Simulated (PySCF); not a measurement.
C$_{3}$H$_{10}$N$_{2}$Si (SMILES CN[SiH]1CNC1)

Input

```
{"job": {"kind": "nmr", "xc": "PBE0", "basis": "pcSseg-1"}, "charge": 0, "multiplicity": 1}
C      2.480896    -0.663481    -0.778283
N      1.458334    -0.291239     0.170145
Si     0.041586     0.579102    -0.242069
C     -1.628061    -0.257742    -0.712070
N     -2.059452    -0.163549     0.688098
C     -1.130107     0.823618     1.245515
H      2.266345    -1.614409    -1.276498
H      3.445451    -0.746383    -0.274516
H      2.549795     0.110601    -1.538222
H      1.395602    -0.949653     0.933179
H      0.452650     1.720424    -1.061214
H     -2.247785     0.322026    -1.406651
H     -1.644315    -1.297721    -1.047817
H     -3.038105     0.070185     0.806923
H     -0.805920     0.531918     2.245793
H     -1.544513     1.835246     1.313419
```

Command:

```sh
OMP_NUM_THREADS=1 python probes_run.py task.json out
```

Geometry: GFN2-xTB.

The calculation used PySCF 2.14.0, PBE0/pcSseg-1, SCF density, gas phase, non-relativistic.

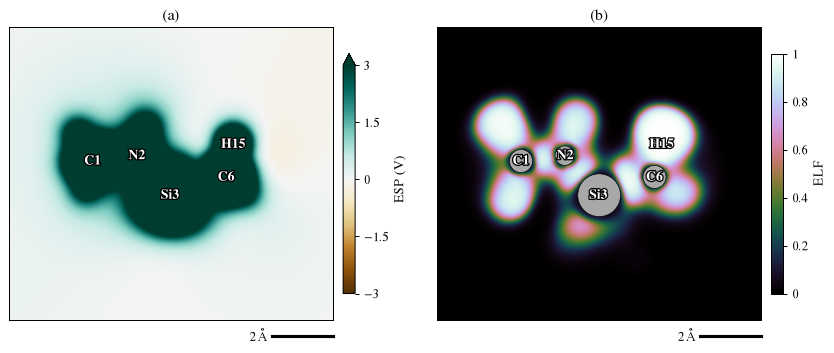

Figure 1. (a) molecular electrostatic potential; (b) ELF on the plane of atoms C1, N2 and Si3. Grey discs cover the atomic cores in the ELF map.

Interpret the plot.

The plane passes through C, N, Si and H nuclei. C–N (1.44 Å): the ELF peaks at about 0.90 between the atoms: a covalent bond. Si–N (1.71 Å): the ELF peaks at about 0.90 between the atoms, as expected for a shared but strongly polarised pair. C–Si (1.91 Å): the ELF peaks at about 0.95 between the atoms (a shared electron pair). C–H (1.09 Å): the ELF climbs to about 1 towards the hydrogen, as it does in any bond to H; an ordinary covalent bond to hydrogen. The potential has no marked negative region in this plane.

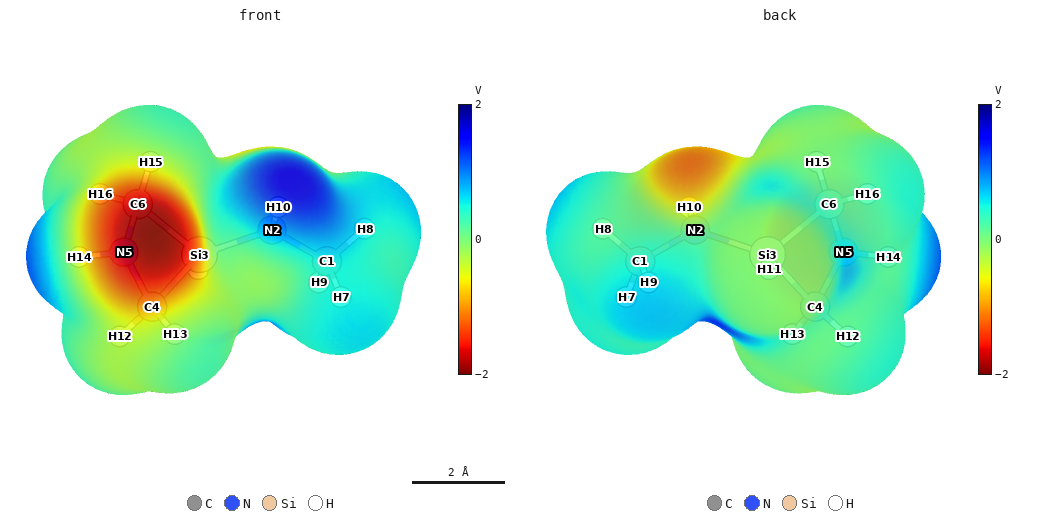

Figure 2. The electrostatic potential painted on the density surface at 0.002 e/bohr³, seen from the front and from behind; the colour scale runs from red (negative) to blue (positive).

Where is the surface potential most negative and most positive?

The most negative region (about −1.9 V) lies over N5, the most positive (about +1.5 V) over H10. N5 is a likely acceptor of a hydrogen bond.

The PBE0/pcSseg-1 NMR shielding run behind this (16 atoms in its input) took 44 s on one thread of Arm Neoverse N1, with a peak memory of 0.73 GiB. The host was shared with other jobs, which can slow a run.
